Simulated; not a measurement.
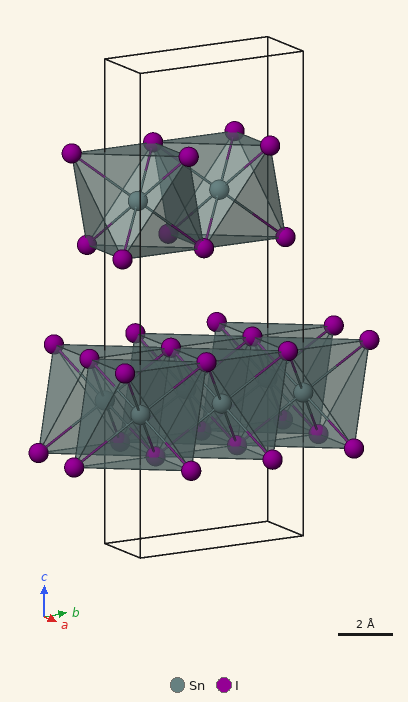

The starting structure (polyhedral view of the 1 × 2 repeat of the cell, with the vacuum cut short, seen slightly off an axis; polyhedra are completed across the faces of the cell). An atom can appear more than once, as a periodic image.

# Run report: SnI2, geometry relaxation (part 1 of 2)

SnI2 (slab, 6 atoms in the cell), computed with DFT PBE+D3(BJ), scalar-relativistic, plane waves, PAW, no spin polarisation.

The input holds or restrains some coordinates. Forces given for the steps count only the free coordinates.

**Output**
```
Engine: dft, x86_64-unknown-linux-gnu
Pseudopotentials: kind: paw
Pseudopotential: Sn, paw, valence charge 14, recommended cutoff 420 eV (normal), Sn.paw
Pseudopotential: I, paw, valence charge 17, recommended cutoff 420 eV (normal), I.paw
Functional definition: PBE
  parameter kappa = 0.804
  parameter beta = 0.06672455060314922
  exchange = pbe_x(kappa = kappa, mu = beta*pi^2/3)
  correlation = pbe_c(beta = beta)
Crystal: 6 atoms, lattice volume = 432.694 Å³
Basis set: ecut = 420 eV, 8501 PW (Γ), exchange–correlation on 60×60×360 points (8 copies of the dense FFT grid, shifted against one another)
Bands: 58, of which v1, the nominal top of the filled ones, is band 48 counted from 1 (47 counted from 0)
Symmetry: 2 space group operations
Space group: Cm (ITA 8), of the structure as read, at distance tolerance 7.6e-5 Å
k-points: 13 of 36 (time reversal used)
Non-local potential: Sn, projectors of the file, l = 0: 2, l = 1: 2, l = 2: 2, l = 3: 2
Non-local potential: I, projectors of the file, l = 0: 2, l = 1: 2, l = 2: 2, l = 3: 2
PAW form: soft (Blöchl's): semilocal exchange-correlation on the pseudo side does not see the compensation charge
PAW one-centre angular grid: Sn, 590 points (default); XC on 64 Gauss nodes
PAW one-centre angular grid: I, 590 points (default); XC on 64 Gauss nodes
Initial density: superposition of atomic densities (neutral atoms: chi_scale 0, normalization atom), corrected by the library's trained network
Initial wavefunctions: pseudopotential atomic-orbital guess
Functional: x = pbe(κ = 0.804, μ = 0.2195149727645171), c = pbe(β = 0.06672455060314922)
SCF iter   1: F=—  HF=-42104.668552 eV  |F-HF|=—  |Δ(HF+E_count)|=         —  Δρ=9.21e-4  dr2=1.92e-2  ethr=1.77e-3  p=-0.001 e·Å  D=-3.72e-4 V/Å  ΔV_dip=0.01 eV  dr2_dipole=7.42e-6  V_vac-E_F(+/−)=4.96/4.95 eV  ⟨swp⟩=12.5  Hψ=3724  notcnv=0
efield: sawtooth ramp at fractional position 0.8837 (placed from the atoms, in the widest stretch of the axis that holds none; the zero of the levels goes with the place), width 0.0400; the density the first Hamiltonian is built on has a dipole p = -0.001 e·Å; the dipole correction subtracts the counter field D = -3.72e-4 V/Å, which shifts the + side's vacuum level by +0.01 eV against the − side's; the planar-averaged density in the ramp window peaks in size at 2.9e-5 e/Å³
preconditioner: auto → Resta (q_TF=auto, 2.123 Å⁻¹)  ε∞=2.5  [insulator: Δε(μ)=1.914 eV  Ē_g=8.861 eV  σ=0.050 eV  W_gap=1.00  n_scr=82 (ndim 8)  ℏωp=10.7 eV  f_vac=0.458  D(μ)=0.00/eV (n_scr^D=0)  ε∞_Penn≈2.5  vacuum switching on, ρ_ref=5.7e-3 e/Å³]
SCF iter   2: F=—  HF=-42104.667300 eV  |F-HF|=—  |Δ(HF+E_count)|=   1.25e-3  Δρ=7.41e-4  dr2=1.08e-2  ethr=2.00e-5  p=0.000 e·Å  D=1.70e-4 V/Å  ΔV_dip=-0.00 eV  dr2_dipole=5.55e-6  V_vac-E_F(+/−)=4.80/4.81 eV  ⟨swp⟩=2.9  Hψ=1464  notcnv=0  defer=47
SCF iter   3: F=—  HF=-42104.666306 eV  |F-HF|=—  |Δ(HF+E_count)|=   9.94e-4  Δρ=3.62e-4  dr2=1.37e-3  ethr=1.13e-5  p=-0.000 e·Å  D=-1.22e-4 V/Å  ΔV_dip=0.00 eV  dr2_dipole=6.57e-7  V_vac-E_F(+/−)=4.83/4.83 eV  ⟨swp⟩=1.8  Hψ=781  notcnv=0  defer=47
SCF iter   4: F=—  HF=-42104.666541 eV  |F-HF|=—  |Δ(HF+E_count)|=   2.35e-4  Δρ=1.48e-4  dr2=1.46e-4  ethr=1.43e-6  p=0.000 e·Å  D=7.90e-6 V/Å  ΔV_dip=-0.00 eV  dr2_dipole=7.17e-8  V_vac-E_F(+/−)=4.78/4.78 eV  ⟨swp⟩=2.0  Hψ=1070  notcnv=0  defer=47
SCF iter   5: F=—  HF=-42104.666684 eV  |F-HF|=—  |Δ(HF+E_count)|=   1.43e-4  Δρ=7.60e-5  dr2=3.30e-5  ethr=1.52e-7  p=-0.000 e·Å  D=-2.54e-5 V/Å  ΔV_dip=0.00 eV  dr2_dipole=2.91e-8  V_vac-E_F(+/−)=4.77/4.77 eV  ⟨swp⟩=2.4  Hψ=1024  notcnv=0  defer=47
SCF iter   6: F=—  HF=-42104.666713 eV  |F-HF|=—  |Δ(HF+E_count)|=   2.92e-5  Δρ=2.01e-5  dr2=3.72e-6  ethr=3.44e-8  p=0.000 e·Å  D=8.24e-5 V/Å  ΔV_dip=-0.00 eV  dr2_dipole=7.62e-7  V_vac-E_F(+/−)=4.76/4.76 eV  ⟨swp⟩=2.0  Hψ=934  notcnv=0  defer=47
SCF iter   7: F=—  HF=-42104.666714 eV  |F-HF|=—  |Δ(HF+E_count)|=   1.28e-6  Δρ=9.38e-6  dr2=2.47e-6  ethr=3.88e-9  p=-0.000 e·Å  D=-1.20e-4 V/Å  ΔV_dip=0.00 eV  dr2_dipole=1.57e-6  V_vac-E_F(+/−)=4.76/4.76 eV  ⟨swp⟩=2.4  Hψ=1193  notcnv=0  defer=47
iter 8 did not close the SCF: its close was put off until two iterations running show no level that it waits for move by more than its bar (scf_convergence_deferred on its scf_iter line)
SCF iter   8: F=-42104.666714 eV  HF=-42104.666714 eV  |F-HF|=1.21e-7  |Δ(HF+E_count)|=   2.37e-7  Δρ=3.65e-6  dr2=1.07e-7  ethr=2.34e-10  p=-0.000 e·Å  D=-3.55e-6 V/Å  ΔV_dip=0.00 eV  dr2_dipole=1.23e-9  V_vac-E_F(+/−)=4.76/4.76 eV  ⟨swp⟩=13.7  Hψ=3795  notcnv=0
iter 9 did not close the SCF: its close was put off until two iterations running show no level that it waits for move by more than its bar (scf_convergence_deferred on its scf_iter line)
SCF iter   9: F=-42104.666714 eV  HF=-42104.666714 eV  |F-HF|=2.19e-8  |Δ(HF+E_count)|=   1.42e-7  Δρ=8.76e-7  dr2=5.72e-9  ethr=1.11e-10  p=-0.000 e·Å  D=-1.49e-6 V/Å  ΔV_dip=0.00 eV  dr2_dipole=1.60e-10  V_vac-E_F(+/−)=4.76/4.76 eV  ⟨swp⟩=7.3  Hψ=2739  notcnv=0
SCF iter  10: F=-42104.666714 eV  HF=-42104.666714 eV  |F-HF|=3.41e-9  |Δ(HF+E_count)|=   2.10e-8  Δρ=2.60e-7  dr2=3.76e-10  ethr=5.95e-12  p=-0.000 e·Å  D=-4.99e-7 V/Å  ΔV_dip=0.00 eV  dr2_dipole=2.63e-12  V_vac-E_F(+/−)=4.76/4.76 eV  ⟨swp⟩=4.1  Hψ=2167  notcnv=0
SCF 1 converged in 10 iterations: F = -42104.666714 eV  dr2 = 3.76e-10
  greatest PAW one-centre occupation: 0.999 electrons in one spin orbital (limit 2), on the I atom at site 1 (counted from 0), in its partial waves of l = 2
relax step   1: F+E_penalty+E_count = -42104.66671411 eV  Δ(F+E_penalty+E_count) = +0.000e0 eV  max|allowed force component| = 2.715e-2 eV/Å  Δτ_max = 0.0000 Å  (10 SCF iters, dr2 threshold 2.25e-7 eV, accepted)
Initial density: handed on by an earlier stage of this run
Initial wavefunctions: those handed on with the density
iter 1 solved again at ethr=8.42e-7 eV; its pass at ethr=3.10e-3 eV (dr2=8.08e-4 eV) is discarded
SCF iter   1: F=—  HF=-42104.667470 eV  |F-HF|=—  |Δ(HF+E_count)|=         —  Δρ=5.57e-4  dr2=8.10e-4  ethr=8.42e-7  p=-0.000 e·Å  D=-9.65e-7 V/Å  ΔV_dip=0.00 eV  dr2_dipole=5.27e-7  V_vac-E_F(+/−)=4.77/4.77 eV  ⟨swp⟩=3.0  Hψ=2517  notcnv=0  defer=48
efield: sawtooth ramp at fractional position 0.8837 (handed on by an earlier solve), width 0.0400; the density the first Hamiltonian is built on has a dipole p = -0.000 e·Å; the dipole correction subtracts the counter field D = -9.65e-7 V/Å, which shifts the + side's vacuum level by +0.00 eV against the − side's; the planar-averaged density in the ramp window peaks in size at 2.2e-6 e/Å³
preconditioner: auto → Resta (q_TF=auto, 2.123 Å⁻¹)  ε∞=2.5  [insulator: Δε(μ)=1.933 eV  Ē_g=8.879 eV  σ=0.050 eV  W_gap=1.00  n_scr=82 (ndim 8)  ℏωp=10.7 eV  f_vac=0.458  D(μ)=0.00/eV (n_scr^D=0)  ε∞_Penn≈2.5  vacuum switching on, ρ_ref=5.7e-3 e/Å³]
SCF iter   2: F=—  HF=-42104.667494 eV  |F-HF|=—  |Δ(HF+E_count)|=   2.34e-5  Δρ=3.03e-4  dr2=2.53e-4  ethr=8.42e-7  p=-0.000 e·Å  D=-1.50e-4 V/Å  ΔV_dip=0.00 eV  dr2_dipole=3.85e-7  V_vac-E_F(+/−)=4.76/4.76 eV  ⟨swp⟩=2.0  Hψ=839  notcnv=0  defer=48
SCF iter   3: F=—  HF=-42104.667576 eV  |F-HF|=—  |Δ(HF+E_count)|=   8.24e-5  Δρ=1.06e-4  dr2=2.90e-4  ethr=2.64e-7  p=-0.001 e·Å  D=-3.16e-4 V/Å  ΔV_dip=0.01 eV  dr2_dipole=2.40e-6  V_vac-E_F(+/−)=4.77/4.77 eV  ⟨swp⟩=2.0  Hψ=858  notcnv=0  defer=48
SCF iter   4: F=—  HF=-42104.667562 eV  |F-HF|=—  |Δ(HF+E_count)|=   1.41e-5  Δρ=3.73e-5  dr2=1.33e-5  ethr=2.64e-7  p=-0.000 e·Å  D=-8.60e-5 V/Å  ΔV_dip=0.00 eV  dr2_dipole=1.01e-7  V_vac-E_F(+/−)=4.76/4.76 eV  ⟨swp⟩=1.8  Hψ=778  notcnv=0  defer=48
SCF iter   5: F=—  HF=-42104.667660 eV  |F-HF|=—  |Δ(HF+E_count)|=   9.83e-5  Δρ=9.50e-6  dr2=4.62e-7  ethr=1.39e-8  p=-0.000 e·Å  D=-1.10e-4 V/Å  ΔV_dip=0.00 eV  dr2_dipole=3.32e-8  V_vac-E_F(+/−)=4.76/4.76 eV  ⟨swp⟩=1.9  Hψ=773  notcnv=0  defer=48
SCF iter   6: F=—  HF=-42104.667661 eV  |F-HF|=—  |Δ(HF+E_count)|=   4.21e-7  Δρ=4.34e-6  dr2=4.52e-7  ethr=4.81e-10  p=-0.000 e·Å  D=-3.56e-5 V/Å  ΔV_dip=0.00 eV  dr2_dipole=2.81e-7  V_vac-E_F(+/−)=4.76/4.76 eV  ⟨swp⟩=2.0  Hψ=938  notcnv=0  defer=48
SCF iter   7: F=-42104.667661 eV  HF=-42104.667661 eV  |F-HF|=2.07e-8  |Δ(HF+E_count)|=   4.55e-8  Δρ=1.53e-6  dr2=2.40e-8  ethr=4.80e-11  p=-0.000 e·Å  D=-9.58e-5 V/Å  ΔV_dip=0.00 eV  dr2_dipole=9.58e-9  V_vac-E_F(+/−)=4.76/4.76 eV  ⟨swp⟩=12.8  Hψ=3381  notcnv=0
SCF 2 converged in 7 iterations: F = -42104.667661 eV  dr2 = 2.40e-8
relax step   2: F+E_penalty+E_count = -42104.66766082 eV  Δ(F+E_penalty+E_count) = -9.467e-4 eV  max|allowed force component| = 9.478e-3 eV/Å  Δτ_max = 0.0366 Å  (7 SCF iters, dr2 threshold 4.61e-8 eV, accepted)
SCF iter   1: F=—  HF=-42104.667826 eV  |F-HF|=—  |Δ(HF+E_count)|=         —  Δρ=4.22e-4  dr2=4.41e-4  ethr=4.81e-6  p=-0.000 e·Å  D=-9.67e-5 V/Å  ΔV_dip=0.00 eV  dr2_dipole=7.86e-8  V_vac-E_F(+/−)=4.77/4.76 eV  ⟨swp⟩=4.0  Hψ=2048  notcnv=0  defer=48
efield: sawtooth ramp at fractional position 0.8837 (handed on by an earlier solve), width 0.0400; the density the first Hamiltonian is built on has a dipole p = -0.000 e·Å; the dipole correction subtracts the counter field D = -9.67e-5 V/Å, which shifts the + side's vacuum level by +0.00 eV against the − side's; the planar-averaged density in the ramp window peaks in size at 3.3e-6 e/Å³
preconditioner: auto → Resta (q_TF=auto, 2.123 Å⁻¹)  ε∞=2.5  [insulator: Δε(μ)=1.939 eV  Ē_g=8.878 eV  σ=0.050 eV  W_gap=1.00  n_scr=82 (ndim 8)  ℏωp=10.7 eV  f_vac=0.458  D(μ)=0.00/eV (n_scr^D=0)  ε∞_Penn≈2.5  vacuum switching on, ρ_ref=5.7e-3 e/Å³]
SCF iter   2: F=—  HF=-42104.667835 eV  |F-HF|=—  |Δ(HF+E_count)|=   9.48e-6  Δρ=2.25e-4  dr2=1.16e-4  ethr=4.59e-7  p=-0.000 e·Å  D=-5.30e-5 V/Å  ΔV_dip=0.00 eV  dr2_dipole=1.72e-6  V_vac-E_F(+/−)=4.77/4.76 eV  ⟨swp⟩=2.0  Hψ=1025  notcnv=0  defer=48
SCF iter   3: F=—  HF=-42104.667887 eV  |F-HF|=—  |Δ(HF+E_count)|=   5.23e-5  Δρ=5.29e-5  dr2=9.47e-5  ethr=1.21e-7  p=-0.002 e·Å  D=-6.36e-4 V/Å  ΔV_dip=0.02 eV  dr2_dipole=3.08e-5  V_vac-E_F(+/−)=4.78/4.76 eV  ⟨swp⟩=2.0  Hψ=875  notcnv=0  defer=48
SCF iter   4: F=—  HF=-42104.667882 eV  |F-HF|=—  |Δ(HF+E_count)|=   5.67e-6  Δρ=3.21e-5  dr2=1.42e-5  ethr=9.86e-8  p=0.000 e·Å  D=9.91e-5 V/Å  ΔV_dip=-0.00 eV  dr2_dipole=3.98e-6  V_vac-E_F(+/−)=4.76/4.77 eV  ⟨swp⟩=2.0  Hψ=1006  notcnv=0  defer=48
SCF iter   5: F=—  HF=-42104.667880 eV  |F-HF|=—  |Δ(HF+E_count)|=   2.04e-6  Δρ=9.56e-6  dr2=6.61e-7  ethr=1.48e-8  p=-0.000 e·Å  D=-5.47e-5 V/Å  ΔV_dip=0.00 eV  dr2_dipole=5.40e-8  V_vac-E_F(+/−)=4.77/4.76 eV  ⟨swp⟩=1.6  Hψ=747  notcnv=0  defer=48
SCF iter   6: F=—  HF=-42104.667971 eV  |F-HF|=—  |Δ(HF+E_count)|=   9.09e-5  Δρ=3.69e-6  dr2=1.03e-7  ethr=6.89e-10  p=-0.000 e·Å  D=-5.53e-5 V/Å  ΔV_dip=0.00 eV  dr2_dipole=2.30e-8  V_vac-E_F(+/−)=4.77/4.76 eV  ⟨swp⟩=2.0  Hψ=882  notcnv=0  defer=48
SCF iter   7: F=—  HF=-42104.667971 eV  |F-HF|=—  |Δ(HF+E_count)|=   4.53e-8  Δρ=1.86e-6  dr2=8.54e-8  ethr=1.07e-10  p=-0.000 e·Å  D=-7.93e-5 V/Å  ΔV_dip=0.00 eV  dr2_dipole=1.15e-8  V_vac-E_F(+/−)=4.77/4.76 eV  ⟨swp⟩=2.0  Hψ=991  notcnv=0  defer=48
SCF iter   8: F=-42104.667971 eV  HF=-42104.667971 eV  |F-HF|=1.81e-9  |Δ(HF+E_count)|=   1.72e-9  Δρ=6.89e-7  dr2=5.44e-9  ethr=9.37e-12  p=-0.000 e·Å  D=-7.12e-5 V/Å  ΔV_dip=0.00 eV  dr2_dipole=4.12e-10  V_vac-E_F(+/−)=4.77/4.76 eV  ⟨swp⟩=13.2  Hψ=3304  notcnv=0
SCF 3 converged in 8 iterations: F = -42104.667971 eV  dr2 = 5.44e-9
relax step   3: F+E_penalty+E_count = -42104.66797063 eV  Δ(F+E_penalty+E_count) = -3.098e-4 eV  max|allowed force component| = 3.313e-3 eV/Å  Δτ_max = 0.0275 Å  (8 SCF iters, accepted)
SCF iter   1: F=—  HF=-42104.667927 eV  |F-HF|=—  |Δ(HF+E_count)|=         —  Δρ=4.40e-4  dr2=4.93e-4  ethr=4.99e-6  p=-0.000 e·Å  D=-7.24e-5 V/Å  ΔV_dip=0.00 eV  dr2_dipole=3.07e-7  V_vac-E_F(+/−)=4.77/4.77 eV  ⟨swp⟩=4.0  Hψ=2050  notcnv=0  defer=48
efield: sawtooth ramp at fractional position 0.8837 (handed on by an earlier solve), width 0.0400; the density the first Hamiltonian is built on has a dipole p = -0.000 e·Å; the dipole correction subtracts the counter field D = -7.24e-5 V/Å, which shifts the + side's vacuum level by +0.00 eV against the − side's; the planar-averaged density in the ramp window peaks in size at 3.9e-6 e/Å³
preconditioner: auto → Resta (q_TF=auto, 2.123 Å⁻¹)  ε∞=2.5  [insulator: Δε(μ)=1.946 eV  Ē_g=8.875 eV  σ=0.050 eV  W_gap=1.00  n_scr=82 (ndim 8)  ℏωp=10.7 eV  f_vac=0.458  D(μ)=0.00/eV (n_scr^D=0)  ε∞_Penn≈2.5  vacuum switching on, ρ_ref=5.7e-3 e/Å³]
SCF iter   2: F=—  HF=-42104.667944 eV  |F-HF|=—  |Δ(HF+E_count)|=   1.74e-5  Δρ=2.36e-4  dr2=1.33e-4  ethr=5.14e-7  p=0.000 e·Å  D=2.28e-5 V/Å  ΔV_dip=-0.00 eV  dr2_dipole=2.69e-6  V_vac-E_F(+/−)=4.77/4.77 eV  ⟨swp⟩=2.0  Hψ=1015  notcnv=0  defer=48
SCF iter   3: F=—  HF=-42104.668007 eV  |F-HF|=—  |Δ(HF+E_count)|=   6.22e-5  Δρ=6.24e-5  dr2=1.47e-4  ethr=1.38e-7  p=-0.002 e·Å  D=-6.79e-4 V/Å  ΔV_dip=0.02 eV  dr2_dipole=4.13e-5  V_vac-E_F(+/−)=4.78/4.76 eV  ⟨swp⟩=2.0  Hψ=875  notcnv=0  defer=48
SCF iter   4: F=—  HF=-42104.667990 eV  |F-HF|=—  |Δ(HF+E_count)|=   1.69e-5  Δρ=3.39e-5  dr2=1.30e-5  ethr=1.38e-7  p=0.000 e·Å  D=1.16e-4 V/Å  ΔV_dip=-0.00 eV  dr2_dipole=2.80e-6  V_vac-E_F(+/−)=4.76/4.77 eV  ⟨swp⟩=2.0  Hψ=817  notcnv=0  defer=48
SCF iter   5: F=—  HF=-42104.667988 eV  |F-HF|=—  |Δ(HF+E_count)|=   1.98e-6  Δρ=9.78e-6  dr2=5.69e-7  ethr=1.36e-8  p=-0.000 e·Å  D=-1.64e-5 V/Å  ΔV_dip=0.00 eV  dr2_dipole=1.05e-8  V_vac-E_F(+/−)=4.77/4.77 eV  ⟨swp⟩=1.7  Hψ=764  notcnv=0  defer=48
SCF iter   6: F=—  HF=-42104.668082 eV  |F-HF|=—  |Δ(HF+E_count)|=   9.42e-5  Δρ=4.17e-6  dr2=1.33e-7  ethr=5.92e-10  p=-0.000 e·Å  D=-2.07e-6 V/Å  ΔV_dip=0.00 eV  dr2_dipole=3.34e-8  V_vac-E_F(+/−)=4.77/4.77 eV  ⟨swp⟩=2.0  Hψ=924  notcnv=0  defer=48
SCF iter   7: F=—  HF=-42104.668082 eV  |F-HF|=—  |Δ(HF+E_count)|=   4.87e-8  Δρ=2.16e-6  dr2=9.40e-8  ethr=1.39e-10  p=-0.000 e·Å  D=-3.12e-5 V/Å  ΔV_dip=0.00 eV  dr2_dipole=1.64e-8  V_vac-E_F(+/−)=4.77/4.77 eV  ⟨swp⟩=2.0  Hψ=922  notcnv=0  defer=48
SCF iter   8: F=—  HF=-42104.668082 eV  |F-HF|=—  |Δ(HF+E_count)|=  7.57e-10  Δρ=8.74e-7  dr2=1.00e-8  ethr=9.80e-11  p=-0.000 e·Å  D=-2.28e-5 V/Å  ΔV_dip=0.00 eV  dr2_dipole=1.49e-9  V_vac-E_F(+/−)=4.77/4.77 eV  ⟨swp⟩=1.2  Hψ=709  notcnv=0  defer=48
SCF iter   9: F=-42104.668082 eV  HF=-42104.668082 eV  |F-HF|=5.82e-11  |Δ(HF+E_count)|=   2.79e-9  Δρ=1.90e-7  dr2=3.11e-10  ethr=9.37e-12  p=-0.000 e·Å  D=-2.03e-5 V/Å  ΔV_dip=0.00 eV  dr2_dipole=1.42e-11  V_vac-E_F(+/−)=4.77/4.77 eV  ⟨swp⟩=13.2  Hψ=3162  notcnv=0
SCF 4 converged in 9 iterations: F = -42104.668082 eV  dr2 = 3.11e-10
relax step   4: F+E_penalty+E_count = -42104.66808196 eV  Δ(F+E_penalty+E_count) = -1.113e-4 eV  max|allowed force component| = 3.085e-4 eV/Å  Δτ_max = 0.0287 Å  (9 SCF iters, accepted)
```

Run time: the PBE+D3(BJ) relaxation behind this (6 atoms in its input) took 2 min on one thread of Intel Xeon Platinum 8259CL (Skylake/Cascade Lake), with a peak memory of 0.71 GiB. Command: `dft run input.yaml --threads 1 --pin off --max-ram 3072MiB --backend cpu --events-out ev --progress --plain --runs-dir out`. The host was shared with other jobs. The program was a development build.
